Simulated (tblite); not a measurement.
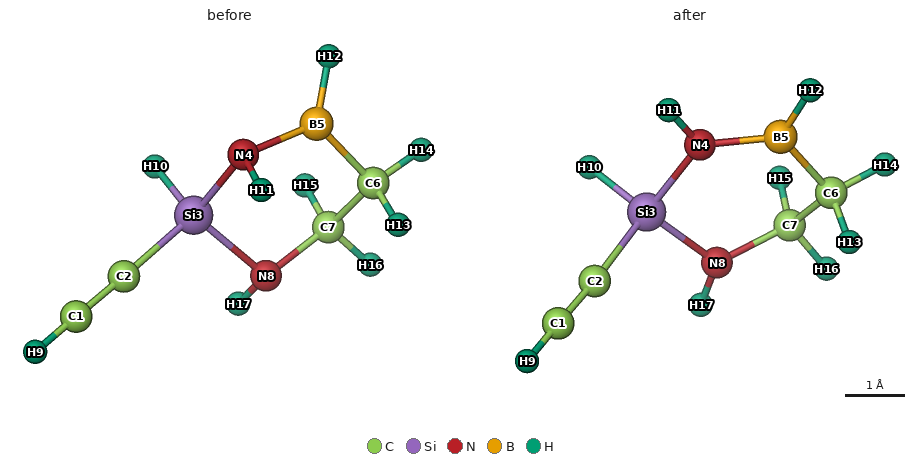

The structure of C4H9BN2Si before (left) and after (right) a relaxation, at one scale.

A ball-and-stick model, seen from a free direction.

Method: GFN2-xTB geometry optimisation, gas phase in tblite. 

> Summarise the run.

The atom that moves furthest after the best rigid fit is H11 (1.77 Å). By element the largest moves are H 1.77 Å, N 0.50 Å, C 0.44 Å, B 0.31 Å, Si 0.26 Å. Near-neighbour distances that change, for instance: N4–B5 1.524 → 1.392 Å, Si3–N8 1.808 → 1.712 Å, C2–Si3 1.803 → 1.854 Å, Si3–N4 1.788 → 1.745 Å. Among the angles between lasting bonds that change: Si3–N4–B5 107.8° → 125.9°, Si3–N8–H17 106.7° → 119.1°, B5–N4–H11 106.9° → 118.4°. Among other motions, torsion angles change about B5–C6 by about 35°. After 119 geometry steps the energy has fallen by 1.383 eV. Cost: 1.5 s on 1 thread of Arm Neoverse N1, with other jobs on the host.
